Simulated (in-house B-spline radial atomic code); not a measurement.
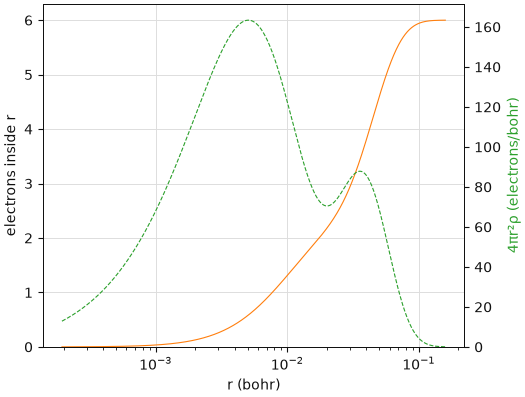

The Lr⁹⁷⁺ ion; electrons: [He] 2s2 2p2 (high spin). Method: scalar-relativistic (spin-free one-electron X2C) PBEsol, spin-polarised, spherical fractional occupations, Fermi nucleus, basis-set limit; computed with an in-house B-spline radial code. Radial functions and radii carry no picture-change correction.

The plot shows the number of electrons inside radius r (solid) and the radial density 4πr²ρ (dashed).

Read the plot.

The count levels off at 6 electrons. Half of them lie within 0.0307 bohr, 90 % within 0.0656 bohr and 99 % within 0.0998 bohr. The radial density has a minimum at 0.020 bohr, where the count stands at 2.2; this parts the shells that the density resolves.

Time and hardware: the run behind this took 0.07 s on one thread (processor not recorded).
